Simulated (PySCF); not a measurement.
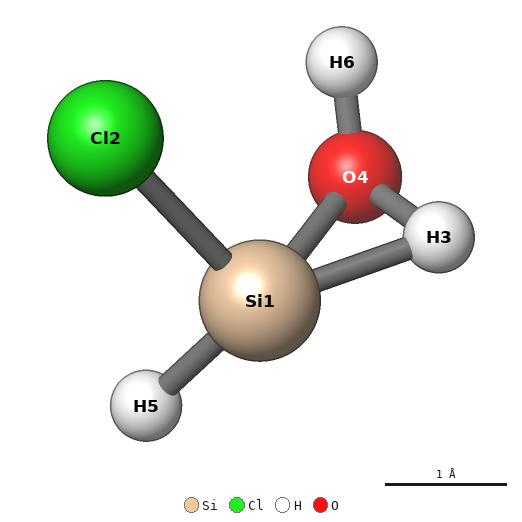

Orthographic view with a scale bar. Computed geometry: PBE0-D4/def2-TZVP saddle-point search.

Give an XYZ file in the frame of the picture: x to the right, y up, z towards the viewer, origin at the mean of the atomic positions.

```xyz
6
ClH3OSi
Si  -0.12  -0.67   0.47
Cl  -1.40   0.68   1.39
H    1.36  -0.14   0.06
O    0.67   0.36  -0.88
H   -1.07  -1.54  -0.30
H    0.56   1.31  -0.74
```

Cost: a run of the calculation behind this (6 atoms in its input) took 28 s of wall time on 4 threads of Intel Xeon Platinum 8488C. The host was shared with other jobs, which can slow a run.
